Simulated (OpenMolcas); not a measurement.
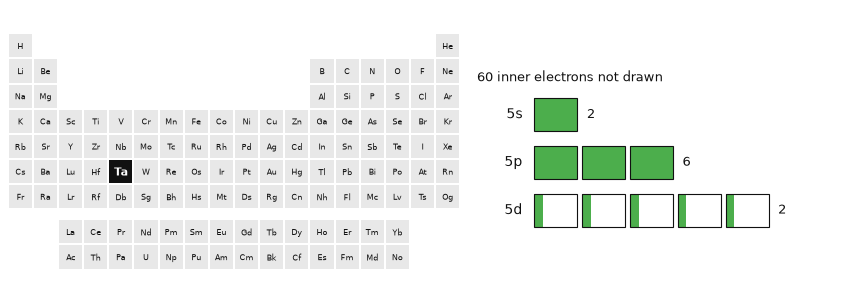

**Figure 1.** Left, the place of tantalum in the periodic table; right, the outer shells of the leading configuration of the lowest level: a box for each of the 2l + 1 orbitals, shaded by the share of the shell that is filled, with the electron count at the right.

Run report: Ta³⁺ complex, multiconfigurational calculation

- system: Ta³⁺ with 6 ligands (Cl; octahedron, 2.61 Å), neutralised by 6 outer point charges of +0.5 e, whose field is part of the energies.
- method: state-averaged CASSCF, active space 2 electrons in the shell 5d, basis ANO-RCC-VDZP on the metal and ANO-RCC-VDZP on the ligands, DKH2 scalar Hamiltonian, spin-orbit coupling by RASSI with atomic mean-field integrals (OpenMolcas)

## Input
```
&GATEWAY
Coord
7

Ta 0.0 0.0 0.0
Cl 2.610000 0.000000 0.000000
Cl 0.000000 2.610000 0.000000
Cl -2.610000 0.000000 0.000000
Cl 0.000000 -2.610000 0.000000
Cl 0.000000 0.000000 2.610000
Cl 0.000000 0.000000 -2.610000
Basis=Ta.ANO-RCC-VDZP,Cl.ANO-RCC-VDZP
Group=XYZ
NoMove
AngMom=0.0 0.0 0.0
AMFI
RICD
XField
3 Angstrom 0
5.010000 0.000000 0.000000 0.500000
0.000000 5.010000 0.000000 0.500000
0.000000 0.000000 5.010000 0.500000
&SEWARD
&RASSCF
FileOrb=start.orb
Symmetry=1
Spin=3
nActEl=2 0 0
Inactive=42 46
Ras2=5 0
CIRoot=10 10 1
SDav=10
CIMx=300
Iter=150 100
PrWF=0.3
OrbListing=Nothing
MaxOrb=0
LevShft=1.0
>>> COPY $Project.JobIph JOB001
&RASSCF
FileOrb=start.orb
Symmetry=1
Spin=1
nActEl=2 0 0
Inactive=42 46
Ras2=5 0
CIRoot=15 15 1
SDav=15
CIMx=300
Iter=150 100
PrWF=0.3
OrbListing=Nothing
MaxOrb=0
LevShft=1.0
>>> COPY $Project.JobIph JOB002
&RASSI
NrOfJobIphs=2 10 15
1 2 3 4 5 6 7 8 9 10
1 2 3 4 5 6 7 8 9 10 11 12 13 14 15
IphNames
JOB001
JOB002
EJob
SpinOrbit
DIPRint=1.0
SOCoupling=1000.0
Subsets=2
Property=9
'ANGMOM' 1 'ANGMOM' 2 'ANGMOM' 3 'MLTPL  1' 1 'MLTPL  1' 2 'MLTPL  1' 3
'AMFI' 1 'AMFI' 2 'AMFI' 3
SOProperty=3
'ANGMOM' 1 'ANGMOM' 2 'ANGMOM' 3
```

The file start.orb holds starting orbitals from an earlier step. A driver script formed the levels outside the program, from RASSI's spin-orbit matrix and the active-space energies, averaged over the components of each term or state.

Run as:
```bash
OMP_NUM_THREADS=1 MOLCAS_MEM=2457 MOLCAS_PROJECT=a pymolcas a.inp > a.log  # once for each step of the input, in one work folder
```

## Output (extracts)
```
--- SEWARD ---
Basis set label: TA.ANO-RCC...7S6P4D2F1G.

      Electronic valence basis set:
      ------------------
      Associated Effective Charge  73.000000 au
      Associated Actual Charge     73.000000 au
      Nuclear Model: Point charge

      Shell  nPrim  nBasis  Cartesian Spherical Contaminant
         s      24       7        X
         p      21       6        X
         d      15       4                 X
         f      11       2                 X
         g       4       1                 X
                  Relativistic Douglas-Kroll-Hess integrals:
                    - DKH order of Hamiltonian: 2
                    - DKH order of Properties : 0
                  Atomic mean-field integrals
--- RASSCF ---
Wave function specifications:
      -----------------------------

      Number of closed shell electrons         176
      Number of electrons in active shells       2
      Max number of holes in RAS1 space          0
      Max nr of electrons in RAS3 space          0
      Number of inactive orbitals               88
      Number of active orbitals                  5
      Number of secondary orbitals              83
      Spin quantum number                      1.0
      State symmetry                             1
Orbital specifications:
      -----------------------

      Symmetry species                           1   2
                                                ag  au
      Frozen orbitals                            0   0
      Inactive orbitals                         42  46
      Active orbitals                            5   0
      RAS1 orbitals                              0   0
      RAS2 orbitals                              5   0
      RAS3 orbitals                              0   0
      Secondary orbitals                        43  40
      Deleted orbitals                           0   0
      Number of basis functions                 90  86
      Number of CSFs                            10
      Number of root(s) required                10
      Iter CI   SX   CI       RASSCF       Energy    max ROT     max BLB   max BLB  Level Ln srch  Step   QN
          iter iter root      energy       change     param      element    value   shift minimum  type update
 Nr of preliminary CI iterations:   1
      Total energies have been shifted. Add               -18000.00 au
        1   1   11    0  -356.21619954    0.00E+00  -7.79E-02   42  45 1  1.75E-01*  0.80   0.00    SX    NO
        2   1   11    0  -356.60030478   -3.84E-01* -5.14E-02   42  45 1  1.09E-01*  0.79   0.00    SX    NO
        3   1   10    0  -356.68376579   -8.35E-02* -2.89E-02   42  45 1  6.32E-02*  0.82   0.00    SX    NO
        4   1   10    0  -356.70337704   -1.96E-02* -1.55E-02   13  50 2 -3.64E-02*  0.83   0.00    SX    NO
        5   1   10    0  -356.70985011   -6.47E-03* -2.22E-02   11  48 2  2.84E-02*  0.83   1.41    QN   YES
        6   1    9    0  -356.71397601   -4.13E-03* -4.92E-03   11  48 2  6.04E-03*  0.84   1.19    QN   YES
        7   1    9    0  -356.71429415   -3.18E-04*  2.67E-03   24  54 2 -1.75E-03*  0.84   1.38    QN   YES
        8   1    8    0  -356.71435774   -6.36E-05*  6.71E-04   20  57 1 -7.56E-04*  0.84   1.26    QN   YES
        9   1    7    0  -356.71436597   -8.22E-06* -2.68E-04   20  57 1 -2.95E-04*  0.84   1.28    QN   YES
       10   1    7    0  -356.71436713   -1.17E-06* -1.19E-04   20  57 1 -1.27E-04*  0.84   1.29    QN   YES
       11   1    6    0  -356.71436732   -1.93E-07* -5.31E-05   20  57 1 -6.16E-05   0.84   1.37    QN   YES
       12   1    5    0  -356.71436737   -4.26E-08*  1.80E-05   20  57 1 -2.47E-05   0.84   1.31    QN   YES
       13   1    5    0  -356.71436737   -6.65E-09   7.96E-06   20  57 1 -8.02E-06   0.84   1.45    QN   YES
      Convergence after 13 iterations
       14   1    5    0  -356.71436737   -9.50E-10   7.96E-06   17  54 2  3.22E-06   0.84   1.45    QN   YES
      Natural orbitals and occupation numbers for root  1
      sym 1:   0.008808   0.991192   0.000000   0.991192   0.008808
      Natural orbitals and occupation numbers for root  2
      sym 1:   0.991013   0.991013   0.008987   0.008987   0.000000
      Natural orbitals and occupation numbers for root  3
      sym 1:   0.973034   0.026966   0.026966   0.973034  -0.000000
::    RASSCF root number  1 Total energy: -18356.77711586
::    RASSCF root number  2 Total energy: -18356.77711586
::    RASSCF root number  3 Total energy: -18356.77711586
::    RASSCF root number  4 Total energy: -18356.71244119
::    RASSCF root number  5 Total energy: -18356.71244119
::    RASSCF root number  6 Total energy: -18356.71244119
::    RASSCF root number  7 Total energy: -18356.67761756
::    RASSCF root number  8 Total energy: -18356.67761756
::    RASSCF root number  9 Total energy: -18356.67761756
::    RASSCF root number 10 Total energy: -18356.64214990
--- RASSCF ---
Wave function specifications:
      -----------------------------

      Number of closed shell electrons         176
      Number of electrons in active shells       2
      Max number of holes in RAS1 space          0
      Max nr of electrons in RAS3 space          0
      Number of inactive orbitals               88
      Number of active orbitals                  5
      Number of secondary orbitals              83
      Spin quantum number                      0.0
      State symmetry                             1
Orbital specifications:
      -----------------------

      Symmetry species                           1   2
                                                ag  au
      Frozen orbitals                            0   0
      Inactive orbitals                         42  46
      Active orbitals                            5   0
      RAS1 orbitals                              0   0
      RAS2 orbitals                              5   0
      RAS3 orbitals                              0   0
      Secondary orbitals                        43  40
      Deleted orbitals                           0   0
      Number of basis functions                 90  86
      Number of CSFs                            15
      Number of root(s) required                15
      Iter CI   SX   CI       RASSCF       Energy    max ROT     max BLB   max BLB  Level Ln srch  Step   QN
          iter iter root      energy       change     param      element    value   shift minimum  type update
 Nr of preliminary CI iterations:   1
      Total energies have been shifted. Add               -18000.00 au
        1   1    9    0  -356.67348397    0.00E+00  -6.29E-03   44  59 1 -4.18E-03*  0.84   0.00    SX    NO
        2   1    9    0  -356.67378463   -3.01E-04*  3.10E-03   36  47 1 -3.52E-03*  0.83   0.00    SX    NO
        3   1    8    0  -356.67389025   -1.06E-04*  1.84E-03   36  47 1 -2.40E-03*  0.83   0.00    SX    NO
        4   1    8    0  -356.67393154   -4.13E-05*  9.92E-04   36  47 1 -1.72E-03*  0.83   0.00    SX    NO
        5   1    8    0  -356.67394849   -1.69E-05*  1.42E-03   36  47 1 -1.10E-03*  0.83   2.45    LS   YES
        6   1    8    0  -356.67395757   -9.08E-06*  6.45E-04   29  50 2 -2.28E-03*  0.83   1.01    QN   YES
        7   1    7    0  -356.67396019   -2.61E-06*  2.99E-04   29  50 2  1.18E-03*  0.83   0.68    QN   YES
        8   1    6    0  -356.67396115   -9.65E-07*  6.80E-05   34  57 1 -8.10E-05   0.83   1.09    QN   YES
        9   1    6    0  -356.67396124   -8.41E-08*  5.27E-05   34  57 1 -5.82E-05   0.83   1.26    QN   YES
       10   1    5    0  -356.67396126   -2.85E-08*  1.02E-05   34  57 1 -2.20E-05   0.83   1.08    QN   YES
       11   1    5    0  -356.67396127   -1.17E-09  -1.18E-05   34  57 1 -1.22E-05   0.83   2.50    QN   YES
      Convergence after 11 iterations
       12   1    5    0  -356.67396127   -7.35E-10  -1.18E-05   29  50 2  4.22E-06   0.83   2.50    QN   YES
      Natural orbitals and occupation numbers for root  1
      sym 1:   0.992021   0.971104   0.016984   0.019891   0.000000
      Natural orbitals and occupation numbers for root  2
      sym 1:   0.993508   0.016778   0.000000   0.969618   0.020097
      Natural orbitals and occupation numbers for root  3
      sym 1:   0.977851   0.984821   0.000000   0.018177   0.019152
::    RASSCF root number  1 Total energy: -18356.73661437
::    RASSCF root number  2 Total energy: -18356.73661437
::    RASSCF root number  3 Total energy: -18356.73661437
::    RASSCF root number  4 Total energy: -18356.73625136
::    RASSCF root number  5 Total energy: -18356.73625136
::    RASSCF root number  6 Total energy: -18356.68901898
::    RASSCF root number  7 Total energy: -18356.66923503
::    RASSCF root number  8 Total energy: -18356.66923503
::    RASSCF root number  9 Total energy: -18356.66923503
::    RASSCF root number 10 Total energy: -18356.66018484
::    RASSCF root number 11 Total energy: -18356.66018484
::    RASSCF root number 12 Total energy: -18356.66018484
::    RASSCF root number 13 Total energy: -18356.60027538
::    RASSCF root number 14 Total energy: -18356.60027537
::    RASSCF root number 15 Total energy: -18356.54924381
--- RASSI ---
SPIN-FREE ENERGIES:
  (Shifted by EMIN (a.u.) =     -18356.7771158603)

 SF State       Relative EMIN(au)   Rel lowest level(eV)    D:o, cm**(-1)

     1             0.0000000000        0.0000000000              0.0000
     2             0.0000000000        0.0000000000              0.0000
     3             0.0000000000        0.0000000000              0.0000
    11             0.0405014876        1.1021016219           8889.0491
    12             0.0405014876        1.1021016219           8889.0491
    13             0.0405014876        1.1021016219           8889.0491
    14             0.0408644963        1.1119795913           8968.7203
    15             0.0408644963        1.1119795913           8968.7203
     4             0.0646746702        1.7598874303          14194.4494
     5             0.0646746702        1.7598874303          14194.4494
     6             0.0646746702        1.7598874303          14194.4494
    16             0.0880968826        2.3972382992          19335.0308
     9             0.0994982965        2.7074865774          21837.3520
     7             0.0994982965        2.7074865774          21837.3520
     8             0.0994982965        2.7074865774          21837.3520
    17             0.1078808265        2.9355868373          23677.1046
    18             0.1078808265        2.9355868373          23677.1046
    19             0.1078808282        2.9355868851          23677.1050
    20             0.1169310232        3.1818552353          25663.3932
    21             0.1169310232        3.1818552353          25663.3932
    22             0.1169310232        3.1818552353          25663.3932
    10             0.1349659571        3.6726107893          29621.6037
    23             0.1768404838        4.8120747073          38812.0000
    24             0.1768404860        4.8120747677          38812.0005
    25             0.2278720548        6.2007144977          50012.1352
     Dipole printing threshold changed to   1.00000000E+00
Eigenvalues of complex Hamiltonian:
   -----------------------------------
  (Shifted by EMIN (a.u.) =     -18356.7771158603)

 SO State       Relative EMIN(au)   Rel lowest level(eV)    D:o, cm**(-1)

     1            -0.0115060142        0.0000000004              0.0000
     2            -0.0115060142        0.0000000000              0.0000
     3            -0.0098428089        0.0452581233            365.0314
     4            -0.0098428088        0.0452581264            365.0314
     5            -0.0098428088        0.0452581250            365.0314
     6             0.0044372637        0.4338386940           3499.1450
     7             0.0044372637        0.4338386938           3499.1450
     8             0.0044372637        0.4338386940           3499.1450
     9             0.0099206744        0.5830499015           4702.6146
    10             0.0360257595        1.2934054546          10432.0185
    11             0.0360257595        1.2934054545          10432.0185
    12             0.0360257595        1.2934054556          10432.0185
    13             0.0400774277        1.4036569635          11321.2569
    14             0.0400774277        1.4036569626          11321.2569
    15             0.0598494962        1.9416823547          15660.7243
    16             0.0650877916        2.0842236355          16810.3973
    17             0.0650877915        2.0842236330          16810.3973
    18             0.0650877915        2.0842236328          16810.3973
    19             0.0672191196        2.1422200237          17278.1697
    20             0.0672191196        2.1422200240          17278.1697
    21             0.0672191196        2.1422200235          17278.1697
    22             0.0684353051        2.1753141187          17545.0916
    23             0.0684353052        2.1753141194          17545.0916
    24             0.0806363107        2.5073203924          20222.9028
    25             0.0957196582        2.9177591873          23533.3149
    26             0.0957196582        2.9177591873          23533.3149
    27             0.0957196582        2.9177591875          23533.3149
    28             0.0986272114        2.9968777427          24171.4491
    29             0.0986272115        2.9968777457          24171.4491
    30             0.0986272121        2.9968777609          24171.4493
    31             0.0988779754        3.0037013785          24226.4854
    32             0.1053347026        3.1793978753          25643.5733
    33             0.1053347025        3.1793978738          25643.5732
    34             0.1124945684        3.3742277495          27214.9822
    35             0.1124945684        3.3742277494          27214.9822
    36             0.1124945694        3.3742277763          27214.9824
    37             0.1185531224        3.5390894031          28544.6811
    38             0.1185531224        3.5390894028          28544.6811
    39             0.1185531224        3.5390894032          28544.6811
    40             0.1403035417        4.1309484624          33318.3463
    41             0.1403035417        4.1309484635          33318.3463
Weights of the five most important spin-orbit-free states for each spin-orbit state.

 SO State  Total energy (au)           Spin-free states, spin, and weights
 -------------------------------------------------------------------------------------------------------
    1        -0.011506       3 1.0  0.5091    1 1.0  0.2724    2 1.0  0.1404   15 0.0  0.0322    5 1.0  0.0264
    2        -0.011506       2 1.0  0.4742    1 1.0  0.3422    3 1.0  0.1054   14 0.0  0.0322    6 1.0  0.0220
    3        -0.009843       3 1.0  0.4676    2 1.0  0.3137    1 1.0  0.1574   11 0.0  0.0279    5 1.0  0.0124
    4        -0.009843       3 1.0  0.4687    1 1.0  0.3144    2 1.0  0.1556   13 0.0  0.0284    4 1.0  0.0124
    5        -0.009843       2 1.0  0.4694    1 1.0  0.4670   12 0.0  0.0279    4 1.0  0.0124    5 1.0  0.0122
    6         0.004437       3 1.0  0.4702    2 1.0  0.3503    1 1.0  0.1565    5 1.0  0.0094    6 1.0  0.0093
    7         0.004437       3 1.0  0.4854    1 1.0  0.3514    2 1.0  0.1402    4 1.0  0.0094    6 1.0  0.0093
    8         0.004437       2 1.0  0.4865    1 1.0  0.4691    3 1.0  0.0214    5 1.0  0.0094    4 1.0  0.0092
    9         0.009921       1 1.0  0.3214    2 1.0  0.3214    3 1.0  0.3214   16 0.0  0.0243    9 1.0  0.0037
   10         0.036026      13 0.0  0.7690    4 1.0  0.0657    6 1.0  0.0600   12 0.0  0.0326    3 1.0  0.0226
   11         0.036026      12 0.0  0.7547    4 1.0  0.0658    5 1.0  0.0600   13 0.0  0.0352    1 1.0  0.0231
   12         0.036026      11 0.0  0.7861    5 1.0  0.0658    6 1.0  0.0657    3 1.0  0.0230   12 0.0  0.0180
```

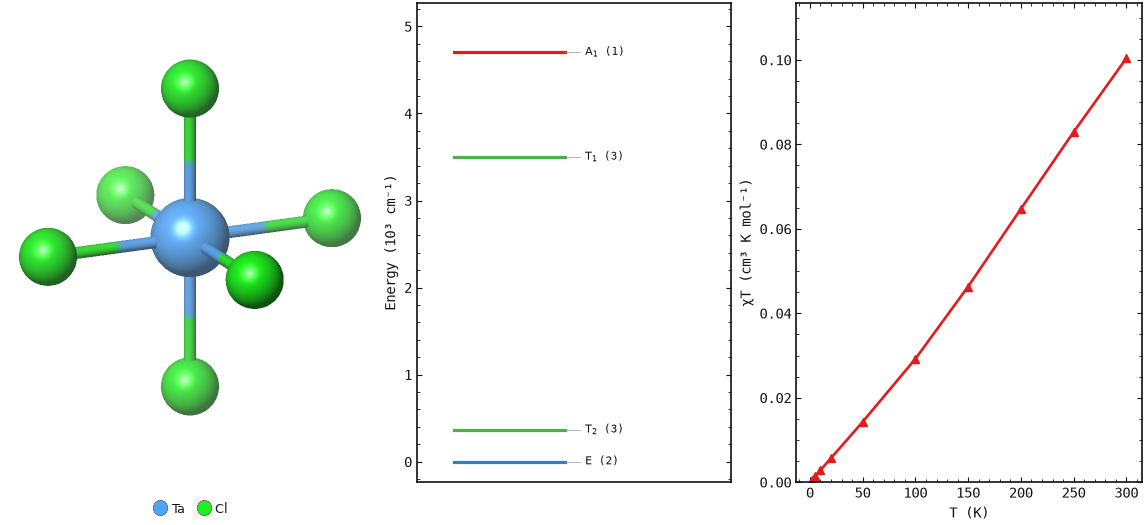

**Figure 2.** Ta³⁺ (5d²) with 6 ligands, Cl⁻, at 2.61 Å (arrangement: octahedron, Oh), neutralised by outer point charges of +0.5 e, and its levels and susceptibility. Labels give the representation in O, Td, D4 or D3 as the site allows (double group for half-integer spin) where it could be assigned and, in brackets, the degeneracy; spin-free states, where drawn, share the zero of the spin-orbit levels. Powder susceptibility by Van Vleck's formula. The ground level is E, doubly degenerate, 97 % from states of spin multiplicity 3. Its principal g values are all close to zero. The next level lies at 365 cm⁻¹ (T₂). χT is close to 0 cm³ K mol⁻¹ at 2 K and 0.100 at 300 K, an effective moment of 0.90 μB. The active orbitals hold 79 to 92 % metal character (Löwdin), and the Mulliken charge of the metal is +1.62.

## Key numbers

```tsv
quantity	value
outcome	converged
energy of the lowest spin-free term	−18356.77712 hartree
energy of the lowest spin-orbit level	−18356.78862 hartree
largest spread among components of a term	0.0 cm⁻¹
hardware	1 thread of Arm Neoverse V2, 24 GiB of memory available, shared host
wall time	35 s
peak memory	0.6 GiB
```

## Notes

Without dynamic correlation the splittings between terms come out too large, often by 20 to 50 %. Limits: covalent bonds, ligand orbitals missing from the active space; distances are set from ionic radii, not optimised.
